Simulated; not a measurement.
# Vibrational modes of SnO₂

SnO₂, trigonal, space group P3̄m1 (No. 164), a = 3.176 Å and c = 4.474 Å. Drawn are three of the zone-centre modes. The arrows give direction and relative size of each atom's displacement. Modes computed with LDA by linear response, at the computed lattice constants.

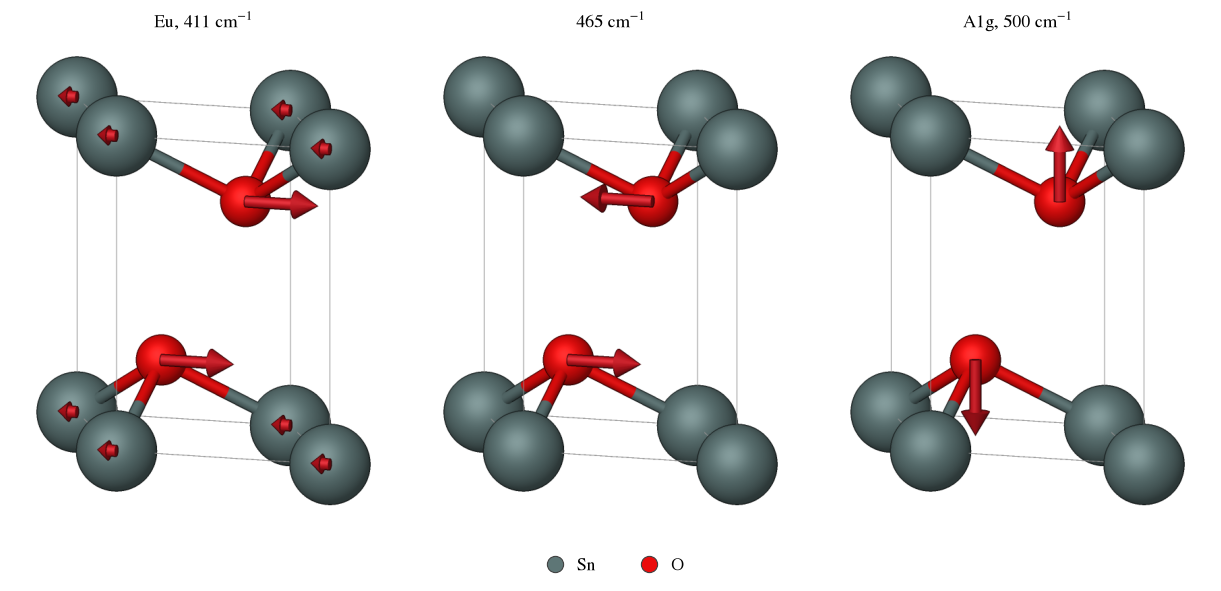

- The Eu mode at 411 cm⁻¹ is twofold, so the motion can also point elsewhere; in it O has 79 % of the kinetic energy. It absorbs infrared light.
- The mode at 465 cm⁻¹ is twofold, so the motion can also point elsewhere; in it the Sn atom stays at rest and the O atoms move. It absorbs no infrared light.
- The A1g mode at 500 cm⁻¹: the Sn atom stays at rest and the O atoms move. It absorbs no infrared light.
- For polar vibrations these are the transverse frequencies; the longitudinal partner, which the crystal's own electric field lifts, lies higher.

The structure was drawn up for calculations; no measured crystal of this kind stands behind it.

Cost of the run (DFPT phonons, LDA, SnO2, 3 atoms, k-mesh 12×12×6, cutoff 420 eV): 100 s of wall time on 2 threads of Arm Neoverse V2, shared host.
